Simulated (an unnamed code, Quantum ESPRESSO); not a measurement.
# Tuning the work function of W(100), part 5 of 7

Which overlayers raise and which lower the work function of W(100), and does electronegativity predict it?

Quantum ESPRESSO 7.5; plane-wave DFT, PBE, GBRV ultrasoft pseudopotentials; geometry by the unnamed code with PAW datasets.

So far. Step 8 (Self-consistent run, Ag overlayer): The covered face stands at 4.32 eV against 4.14 eV when clean. Step 8 (Self-consistent run, Ag overlayer): Inside the slab this potential holds the local part of the pseudopotentials, which can be repulsive at the nuclei; only its value in the vacuum has a meaning of its own.

## Step 9: Projections on atomic orbitals, Ag overlayer

Ag.pdos.in

```
&projwfc
  prefix = 'Ag.esm'
  outdir = './out'
  filpdos = 'Ag.pdos'
  Emin = -12.276
  Emax = -0.276
  DeltaE = 0.1
  ngauss = 0
  degauss = 0.01
/
```

Run with:

```console
OMP_NUM_THREADS=1 mpirun -n 4 projwfc.x -in Ag.pdos.in > Ag.pdos.out
```

Numbers of over 12 decimals in the logs are rounded to 6 here.

Output:

```text
[banner, memory and clock lines left out]
Program PROJWFC v.7.5 starts

          URL

     ./out/Ag.esm.save/

     IMPORTANT: XC functional enforced from input :
     Exchange-correlation= PBE
                           (   1   4   3   4   0   0   0)
     Any further DFT definition will be discarded
     Please, verify this is what you really want

     negative rho (up, down):  3.314E-01 0.000E+00

     Gaussian broadening (read from input): ngauss,degauss=   0    0.010000

     Calling projwave ....
     one sub-group per band group will be used

     linear algebra parallelized on   4 procs

  Problem Sizes
  natomwfc =           78
  nx       =           39
  nbnd     =           54
  nkstot   =           15
  npwx     =         1880
  nkb      =          148

     Atomic states used for projection
     (read from pseudopotential files):

     state #   1: atom   1 (W  ), wfc  1 (l=0 m= 1)
     state #   2: atom   1 (W  ), wfc  2 (l=1 m= 1)
     state #   3: atom   1 (W  ), wfc  2 (l=1 m= 2)
     state #   4: atom   1 (W  ), wfc  2 (l=1 m= 3)
     state #   5: atom   1 (W  ), wfc  3 (l=2 m= 1)
     state #   6: atom   1 (W  ), wfc  3 (l=2 m= 2)
     state #   7: atom   1 (W  ), wfc  3 (l=2 m= 3)
     state #   8: atom   1 (W  ), wfc  3 (l=2 m= 4)
     state #   9: atom   1 (W  ), wfc  3 (l=2 m= 5)
     state #  10: atom   1 (W  ), wfc  4 (l=0 m= 1)
     state #  11: atom   1 (W  ), wfc  5 (l=1 m= 1)
     state #  12: atom   1 (W  ), wfc  5 (l=1 m= 2)
     state #  13: atom   1 (W  ), wfc  5 (l=1 m= 3)
     state #  14: atom   2 (W  ), wfc  1 (l=0 m= 1)
     state #  15: atom   2 (W  ), wfc  2 (l=1 m= 1)
     state #  16: atom   2 (W  ), wfc  2 (l=1 m= 2)
     state #  17: atom   2 (W  ), wfc  2 (l=1 m= 3)
     state #  18: atom   2 (W  ), wfc  3 (l=2 m= 1)
     state #  19: atom   2 (W  ), wfc  3 (l=2 m= 2)
     state #  20: atom   2 (W  ), wfc  3 (l=2 m= 3)
     state #  21: atom   2 (W  ), wfc  3 (l=2 m= 4)
     state #  22: atom   2 (W  ), wfc  3 (l=2 m= 5)
     state #  23: atom   2 (W  ), wfc  4 (l=0 m= 1)
     state #  24: atom   2 (W  ), wfc  5 (l=1 m= 1)
     state #  25: atom   2 (W  ), wfc  5 (l=1 m= 2)
     state #  26: atom   2 (W  ), wfc  5 (l=1 m= 3)
     state #  27: atom   3 (W  ), wfc  1 (l=0 m= 1)
     state #  28: atom   3 (W  ), wfc  2 (l=1 m= 1)
     state #  29: atom   3 (W  ), wfc  2 (l=1 m= 2)
     state #  30: atom   3 (W  ), wfc  2 (l=1 m= 3)
     state #  31: atom   3 (W  ), wfc  3 (l=2 m= 1)
     state #  32: atom   3 (W  ), wfc  3 (l=2 m= 2)
     state #  33: atom   3 (W  ), wfc  3 (l=2 m= 3)
     state #  34: atom   3 (W  ), wfc  3 (l=2 m= 4)
     state #  35: atom   3 (W  ), wfc  3 (l=2 m= 5)
     state #  36: atom   3 (W  ), wfc  4 (l=0 m= 1)
     state #  37: atom   3 (W  ), wfc  5 (l=1 m= 1)
     state #  38: atom   3 (W  ), wfc  5 (l=1 m= 2)
     state #  39: atom   3 (W  ), wfc  5 (l=1 m= 3)
     state #  40: atom   4 (W  ), wfc  1 (l=0 m= 1)
     state #  41: atom   4 (W  ), wfc  2 (l=1 m= 1)
     state #  42: atom   4 (W  ), wfc  2 (l=1 m= 2)
     state #  43: atom   4 (W  ), wfc  2 (l=1 m= 3)
     state #  44: atom   4 (W  ), wfc  3 (l=2 m= 1)
     state #  45: atom   4 (W  ), wfc  3 (l=2 m= 2)
     state #  46: atom   4 (W  ), wfc  3 (l=2 m= 3)
     state #  47: atom   4 (W  ), wfc  3 (l=2 m= 4)
     state #  48: atom   4 (W  ), wfc  3 (l=2 m= 5)
     state #  49: atom   4 (W  ), wfc  4 (l=0 m= 1)
     state #  50: atom   4 (W  ), wfc  5 (l=1 m= 1)
     state #  51: atom   4 (W  ), wfc  5 (l=1 m= 2)
     state #  52: atom   4 (W  ), wfc  5 (l=1 m= 3)
     state #  53: atom   5 (W  ), wfc  1 (l=0 m= 1)
     state #  54: atom   5 (W  ), wfc  2 (l=1 m= 1)
     state #  55: atom   5 (W  ), wfc  2 (l=1 m= 2)
     state #  56: atom   5 (W  ), wfc  2 (l=1 m= 3)
     state #  57: atom   5 (W  ), wfc  3 (l=2 m= 1)
     state #  58: atom   5 (W  ), wfc  3 (l=2 m= 2)
     state #  59: atom   5 (W  ), wfc  3 (l=2 m= 3)
     state #  60: atom   5 (W  ), wfc  3 (l=2 m= 4)
     state #  61: atom   5 (W  ), wfc  3 (l=2 m= 5)
     state #  62: atom   5 (W  ), wfc  4 (l=0 m= 1)
     state #  63: atom   5 (W  ), wfc  5 (l=1 m= 1)
     state #  64: atom   5 (W  ), wfc  5 (l=1 m= 2)
     state #  65: atom   5 (W  ), wfc  5 (l=1 m= 3)
     state #  66: atom   6 (Ag ), wfc  1 (l=0 m= 1)
     state #  67: atom   6 (Ag ), wfc  2 (l=1 m= 1)
     state #  68: atom   6 (Ag ), wfc  2 (l=1 m= 2)
     state #  69: atom   6 (Ag ), wfc  2 (l=1 m= 3)
     state #  70: atom   6 (Ag ), wfc  3 (l=2 m= 1)
     state #  71: atom   6 (Ag ), wfc  3 (l=2 m= 2)
     state #  72: atom   6 (Ag ), wfc  3 (l=2 m= 3)
     state #  73: atom   6 (Ag ), wfc  3 (l=2 m= 4)
     state #  74: atom   6 (Ag ), wfc  3 (l=2 m= 5)
     state #  75: atom   6 (Ag ), wfc  4 (l=0 m= 1)
     state #  76: atom   6 (Ag ), wfc  5 (l=1 m= 1)
     state #  77: atom   6 (Ag ), wfc  5 (l=1 m= 2)
     state #  78: atom   6 (Ag ), wfc  5 (l=1 m= 3)

[... projections of each state ...]
Lowdin Charges:

     Atom #   1: total charge =  13.9196, s =  2.4295,
     Atom #   1: total charge =  13.9196, p =  6.8303, pz=  2.2035, px=  2.3134, py=  2.3134,
     Atom #   1: total charge =  13.9196, d =  4.6598, dz2=  0.7680, dxz=  1.0055, dyz=  1.0055, dx2-y2=  0.8906, dxy=  0.9902,
     Atom #   2: total charge =  14.0680, s =  2.3200,
     Atom #   2: total charge =  14.0680, p =  7.0797, pz=  2.3907, px=  2.3445, py=  2.3445,
     Atom #   2: total charge =  14.0680, d =  4.6684, dz2=  0.7476, dxz=  1.0804, dyz=  1.0804, dx2-y2=  0.7156, dxy=  1.0444,
     Atom #   3: total charge =  13.9591, s =  2.3006,
     Atom #   3: total charge =  13.9591, p =  7.0098, pz=  2.3341, px=  2.3379, py=  2.3379,
     Atom #   3: total charge =  13.9591, d =  4.6487, dz2=  0.7785, dxz=  1.0356, dyz=  1.0356, dx2-y2=  0.7938, dxy=  1.0051,
     Atom #   4: total charge =  14.0075, s =  2.3061,
     Atom #   4: total charge =  14.0075, p =  7.0182, pz=  2.3520, px=  2.3331, py=  2.3331,
     Atom #   4: total charge =  14.0075, d =  4.6832, dz2=  0.7113, dxz=  1.0885, dyz=  1.0885, dx2-y2=  0.7190, dxy=  1.0760,
     Atom #   5: total charge =  14.0309, s =  2.3336,
     Atom #   5: total charge =  14.0309, p =  7.0293, pz=  2.3571, px=  2.3361, py=  2.3361,
     Atom #   5: total charge =  14.0309, d =  4.6679, dz2=  0.7963, dxz=  0.9983, dyz=  0.9983, dx2-y2=  0.8554, dxy=  1.0197,
     Atom #   6: total charge =  18.9525, s =  2.4694,
     Atom #   6: total charge =  18.9525, p =  6.7695, pz=  2.1768, px=  2.2964, py=  2.2964,
     Atom #   6: total charge =  18.9525, d =  9.7136, dz2=  1.9787, dxz=  1.9319, dyz=  1.9319, dx2-y2=  1.9441, dxy=  1.9269,
     Spilling Parameter:   0.0007

Note: The following floating-point exceptions are signalling: IEEE_DIVIDE_BY_ZERO IEEE_UNDERFLOW_FLAG
Note: The following floating-point exceptions are signalling: IEEE_DIVIDE_BY_ZERO IEEE_UNDERFLOW_FLAG
Note: The following floating-point exceptions are signalling: IEEE_DIVIDE_BY_ZERO IEEE_UNDERFLOW_FLAG
Note: The following floating-point exceptions are signalling: IEEE_DIVIDE_BY_ZERO IEEE_UNDERFLOW_FLAG
```

This step gave:

```
spilling of the projection : 7.00e-4
```

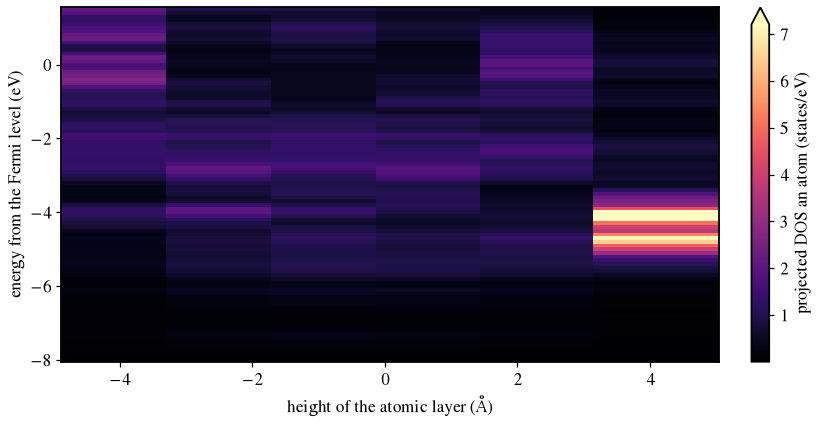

Projected DOS an atom over height of the atomic layer and energy from the Fermi level. Columns are the atomic layers from the bottom up.

The atomic orbitals miss 0.1 % of the occupied states; for empty states the projections can miss much more.

## Step 10: Geometry from the unnamed code, Au overlayer

Level of this step: plane-wave DFT, PBE, unnamed-code PAW (unnamed code).

System of this step: W(100), 5 layers, one monolayer of Au on hollow sites. The cell holds 6 atoms: 5 W and 1 Au. Cell: a = 3.160 Å, b = 3.160 Å, c = 25.320 Å, α = 90.0°, β = 90.0°, γ = 90.0°. It derives from W. Vacuum lies along c.

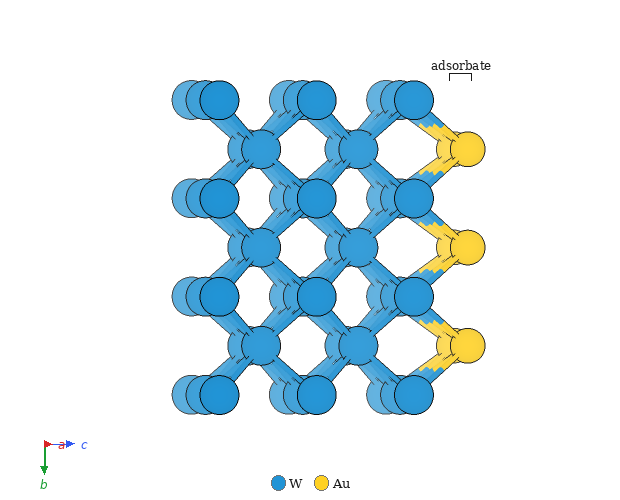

The cell of this step (tungsten blue, gold yellow). 2×3×1 cells are drawn. Some periodic images of atoms are drawn too.

input.yaml

```yaml
crystal:
  lattice:
    - [3.16, 0.0, 0.0]
    - [0.0, 3.16, 0.0]
    - [0.0, 0.0, 25.32]
  atoms:
    - { symbol: W, position: [0.0, 0.0, 0.3278041074] }
    - { symbol: W, position: [0.5, 0.5, 0.3902053712] }
    - { symbol: W, position: [0.0, 0.0, 0.4526066351] }
    - { symbol: W, position: [0.5, 0.5, 0.5150078989] }
    - { symbol: W, position: [0.0, 0.0, 0.5774091627] }
    - { symbol: Au, position: [0.5, 0.5, 0.6552804018] }
kpoints:
  mp_grid: { grid: [8, 8, 1] }
hamiltonian:
  xc: pbe
scf:
  occupations: { method: fermi_dirac, width: 0.1 }
  convergence: { dr2_threshold: 1.0e-08 }
efield:
  axis: 3
  dipole_correction: true
  ramp_position: 0.97
  ramp_width: 0.04
relax:
  f_tol: 0.01
  constraints: [{ sites: [0, 1, 2] }]
output:
  write_potential: true
  write_density: true
  volumetric_format: npy
```

Run with:

```console
dft run input.yaml --threads 4 --pin off --max-ram 8192MiB --backend cpu --events-out ev --progress --plain --runs-dir out
```

Output:

```text
[...]
Crystal: 6 atoms, lattice volume = 252.835 Å³
Basis set: ecut = 420 eV, 4957 PW (Γ), exchange–correlation on 48×48×360 points (8 copies of the dense FFT grid, shifted against one another)
Bands: 54, of which v1, the nominal top of the filled ones, is band 45 counted from 1 (44 counted from 0)
Symmetry: 8 space group operations
[...]
F+E_penalty+E_count = -65069.39753589 eV   max|allowed force component| = 6.384e-3 eV/Å
  atoms:
    - { symbol: W, position: [0.0, 0.0, 0.327804] }
    - { symbol: W, position: [0.500000, 0.500000, 0.390205] }
    - { symbol: W, position: [0.0, 0.0, 0.452607] }
    - { symbol: W, position: [0.500000, 0.500000, 0.515372] }
    - { symbol: W, position: [-1.0777970751794025e-18, 0, 0.576717] }
    - { symbol: Au, position: [0.500000, 0.500000, 0.647330] }
[key lines of the parts left out:]
SCF converged after 6 iterations
Free energy (F): -65069.397536 eV
Fermi energy:    5.705373 eV
Dipole field:    D = -0.027120 V/Å  (p = -0.037893 e·Å, saw-weighted, corrected)
Work function:   Φ+ = 4.9314 eV   Φ− = 4.2447 eV
```

Wall time 20 s (4 threads); peak memory 0.7 GiB; 79 s of CPU time.

The steps of the relaxation:

```csv
step,energy less that of the first step (eV),largest force component (eV/Å)
1,0.0000,0.7921
2,-0.0657,0.6042
3,-0.0796,0.2159
4,-0.0840,0.0404
5,-0.0841,0.0064
```

Forces are held to the 8 operations that the run works with; a distortion that breaks them can't arise in this run.

The atoms that moved most (Å):

```csv
atom,dx,dy,dz,length
Au6,0.000,0.000,-0.201,0.201
W5,0.000,0.000,-0.018,0.018
W4,0.000,0.000,0.009,0.009
```

Final coordinates:

```xyz
6
Lattice="3.1600 0.0000 0.0000 0.0000 3.1600 0.0000 0.0000 0.0000 25.3200" Properties=species:S:1:pos:R:3
W     0.0000    0.0000    8.3000
W     1.5800    1.5800    9.8800
W     0.0000    0.0000   11.4600
W     1.5800    1.5800   13.0492
W     0.0000    0.0000   14.6025
Au    1.5800    1.5800   16.3904
```

The relaxation lowers the energy by 14 meV an atom. Held were the atoms numbered 1, 2 and 3; the forces quoted are those on the free ones.

Read from the output:

| Quantity | Value |
| --- | --- |
| free energy | -65069.3975 eV |
| energy at zero smearing | -65069.3123 eV |
| smearing term TS | 0.1704 eV |
| Fermi energy | 5.705 eV |
| work function of the upper face | 4.931 eV |
| work function of the lower face | 4.245 eV |
| dipole along the normal | -0.03789 e·Å |

(Part 5 of 7 ends here.)

[Logs are printed without paths, hosts, clocks, repeated set-up lines and the standing remarks that a program may print on its own settings, such as how far it seeks lower states.]

[Hosts, paths, dates, database ids (printed as entryN), source tags and the programs' standing remarks are cut or masked in the printed files.]

[Maps of the electrostatic potential energy from the unnamed code leave out the sawtooth potential of an applied field or a dipole correction, so their vacuum need not be flat; planar profiles and work functions include it.]
